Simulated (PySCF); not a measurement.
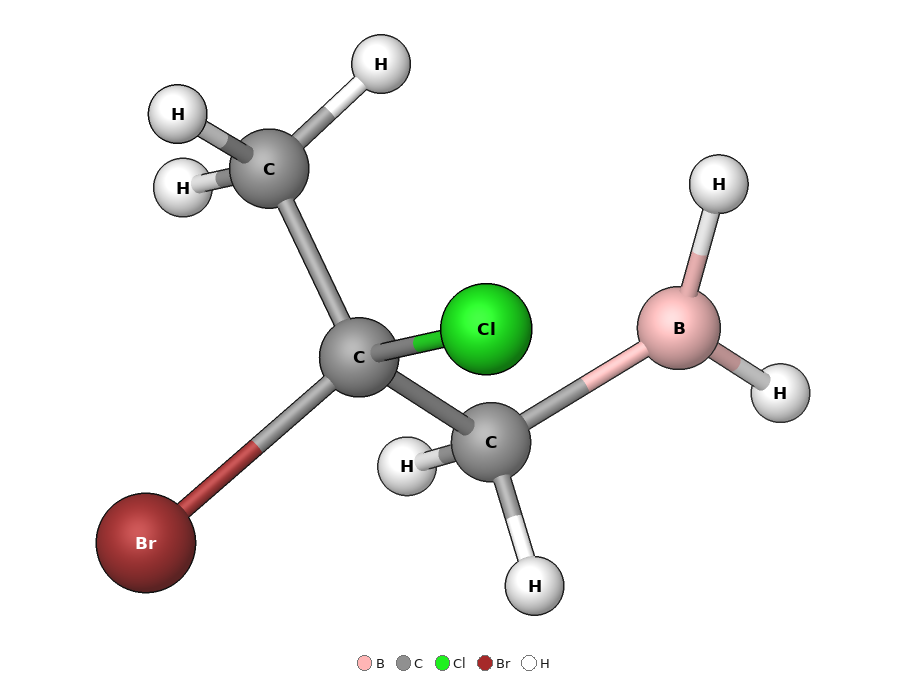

Computed geometry: GFN2-xTB optimisation. No frequency run is at hand to confirm it as a minimum. Method: CAM-B3LYP/def2-SVPD, gas phase (PySCF 2.14.0). Excitations: vertical, linear response.

Predict the main results.

The species is C₃H₇BBrCl (`BC[C@](C)(Cl)Br`).
- dipole moment: 2.23 D
- HOMO energy (Kohn–Sham orbital): −9.34 eV
- LUMO energy (Kohn–Sham orbital): −0.67 eV
- HOMO–LUMO gap: 8.67 eV
- mean static polarisability: 86.2 bohr³
- lowest vertical singlet excitation: 5.57 eV
- its oscillator strength: 0.004

The geometry is semi-empirical. Around B, Br such bond lengths and angles can be off by a tenth of an ångström or more and by several degrees, and values that hang on the shape move with them.

Time and hardware: the TDDFT CAM-B3LYP/def2-SVPD run behind this (13 atoms in its input) took 2 min of wall time on one thread of Intel Xeon at 2.5 GHz, with a peak memory of 0.93 GiB. The host was shared with other jobs.
